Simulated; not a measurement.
**CH5GaO: density, localisation and related maps**

```xyz
8

Ga   -1.1182   -0.2112   -0.8274
C     0.6647    0.2917    0.4989
O    -0.6441   -1.8232   -0.5225
H     0.2032   -0.9165    0.1276
H    -1.8524    1.0393   -1.3341
H     0.1238    0.8816    1.2443
H     1.1508    0.9574   -0.2206
H     1.4722   -0.2192    1.0338
```

A transition-state structure; geometry: PBE0-D4/def2-TZVP.

Computed with RKS PBE0-D4/def2-TZVPP.

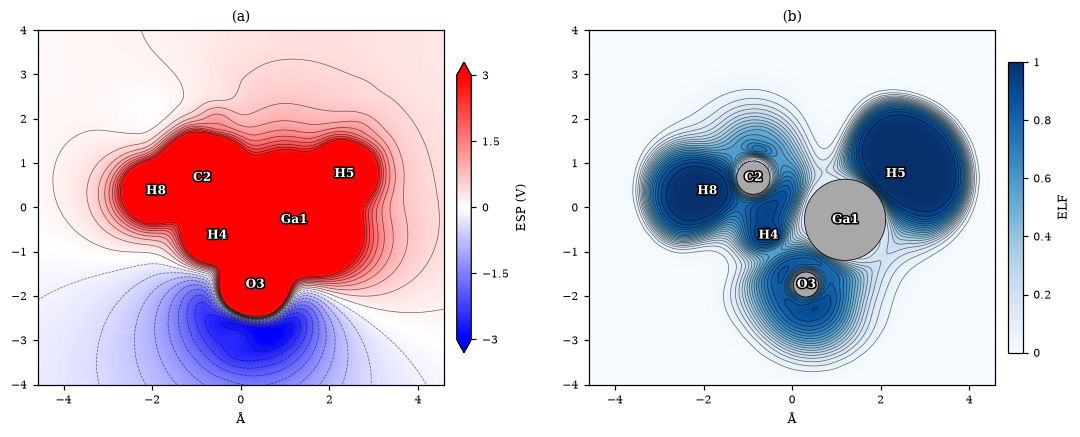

Figure 1. (a) electrostatic potential; (b) electron localisation function on the plane of atoms O3, Ga1 and H5. Grey discs cover the atomic cores in the ELF map.

Describe what can be read from this map.

Answer. The section cuts through Ga, C, O and H sites.
Ga–O (1.71 Å): the ELF peaks at about 0.80 in the valence shell of O, 0.6 Å from its nucleus, and is about 0.25 at the midpoint.
C–Ga (2.28 Å): the ELF peaks at about 0.85 in the valence shell of C, 0.7 Å from its nucleus, and is about 0.45 at the midpoint.
C–H (1.10 Å): the ELF climbs to about 1 towards the hydrogen, as it does in any bond to H; a covalent bond by its length.
Ga–H (1.54 Å): the ELF climbs to about 1 towards the hydrogen.
The ELF also peaks beside O3, away from the bonds: lone-pair regions.
In this plane, outside the dense part of the molecule, the potential is most negative (−3.1 V) near O3.

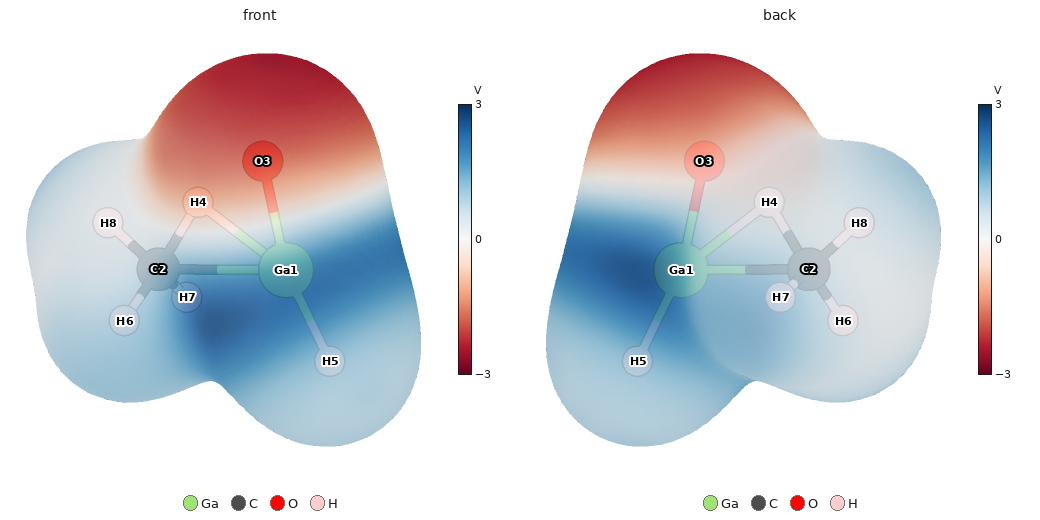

Figure 2. The electrostatic potential painted on the density surface at 0.002 e/bohr³, seen from the front and from behind; red is negative and blue positive.

Where is the surface potential most negative and most positive?

Answer. The most negative region (about −2.5 V) lies over O3, the most positive (about +2.7 V) over Ga1. O3 is a likely acceptor of a hydrogen bond.

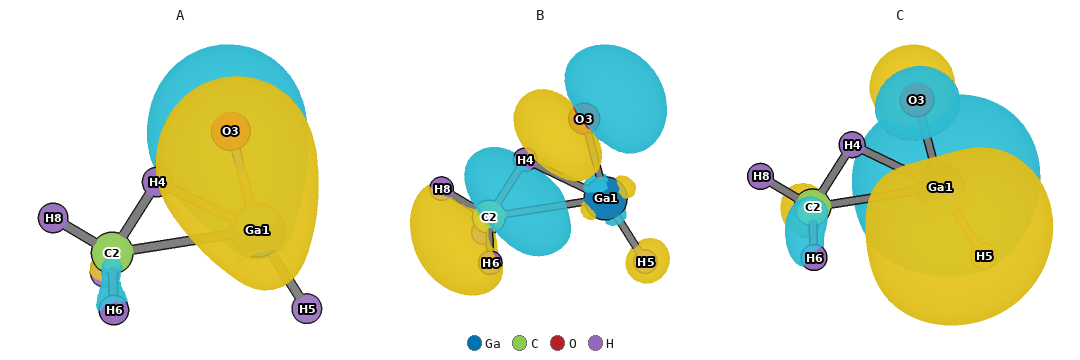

Figure 3. Three frontier orbitals at ±0.08 Å⁻³ᐟ² (yellow and cyan are the two phases), in no order.

Which picture is the HOMO−1, the HOMO and the LUMO?

Answer. A is the HOMO−1 (−7.61 eV). By Hirshfeld shares it lies mainly on O3 (about 75 %) and Ga1 (about 20 %). B is the HOMO (−6.58 eV). Its weight (Hirshfeld) is mainly on O3 (about 55 %), C2 (about 25 %) and Ga1 (about 10 %). C is the LUMO (−1.07 eV). It lies mainly on Ga1 (about 75 %), O3 (about 10 %) and H5 (about 10 %).

What is the HOMO–LUMO gap?

Answer. 5.51 eV between the orbital energies.

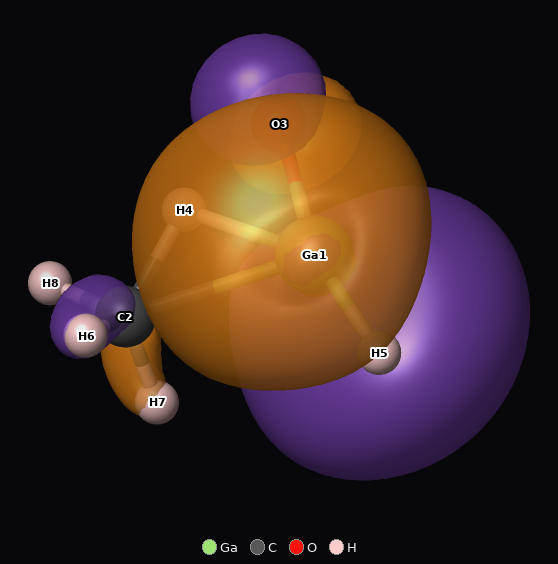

Figure 4. The LUMO at ±0.08 Å⁻³ᐟ² (orange and purple are the two phases), seen at a tilt.

What is the character of this orbital?

Answer. By Hirshfeld shares it lies mainly on Ga1 (about 75 %), O3 (about 10 %) and H5 (about 10 %). Its energy is −1.07 eV.

A run of the PBE0-D4/def2-TZVPP calculation behind this (8 atoms in its input) needed 2.9 s of wall time on 2 threads of Intel Xeon Platinum 8259CL. The command was `dft run in.yaml --threads 2 --pin off --events-out ev --progress --plain --max-ram 4352MiB`. The host was shared, so the time is rough. The program was a development build.
